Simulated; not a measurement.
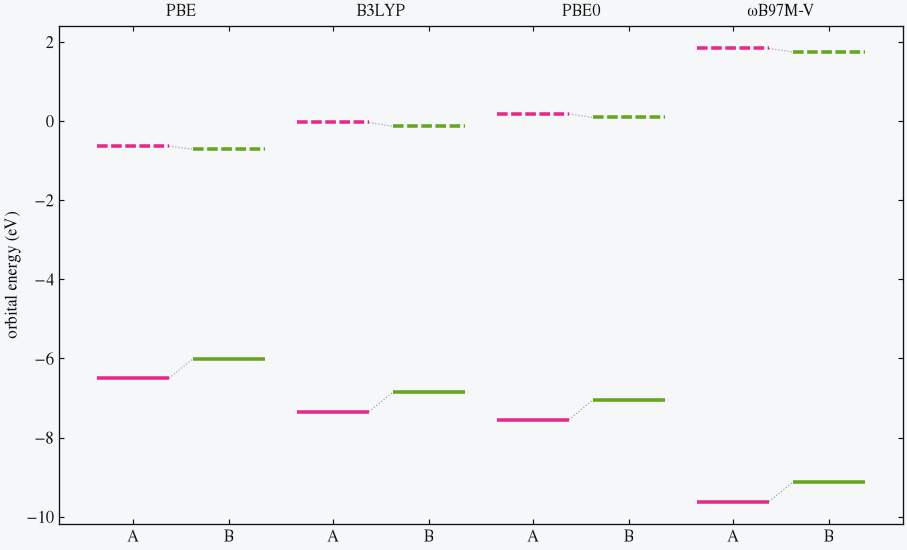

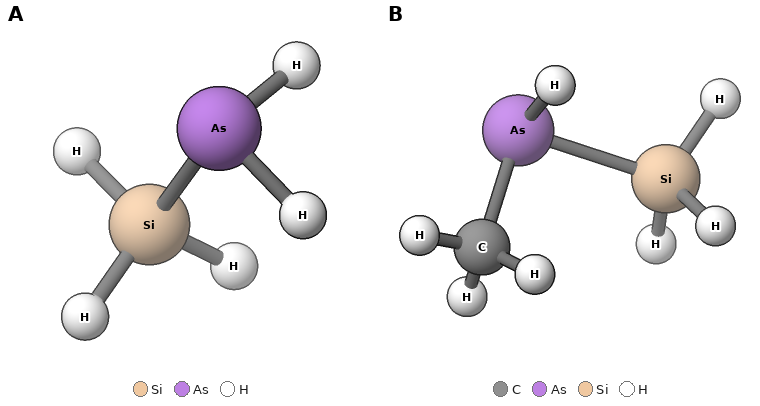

One change: A, SiAsH₅ (SMILES [SiH3][AsH2]), becomes B, CH₇AsSi (SMILES C[AsH][SiH3]). H on As is replaced by CH₃. HOMO (solid) and LUMO (dashed) computed in def2-TZVPP at PBE0-D4/def2-TZVP geometries, both minima by their frequencies, gas phase. Empty levels above zero depend strongly on the basis.

**What does the change do to HOMO and LUMO?**

PBE: the HOMO rises by 0.49 eV, the LUMO falls by 0.08 eV, and the separation goes from 5.86 to 5.29 eV. B3LYP: the HOMO rises by 0.49 eV, the LUMO falls by 0.10 eV, and the separation goes from 7.31 to 6.72 eV. PBE0: the HOMO rises by 0.51 eV, the LUMO falls by 0.09 eV, and the separation goes from 7.73 to 7.13 eV. ωB97M-V: the HOMO rises by 0.50 eV, the LUMO falls by 0.09 eV, and the separation goes from 11.45 to 10.87 eV.

**Do the functionals agree on the effect?**

They agree on the direction for both levels; the HOMO shift lies between 0.49 and 0.51 eV and the LUMO shift between −0.10 and −0.08 eV, while the separations themselves differ by up to 5.6 eV between functionals.
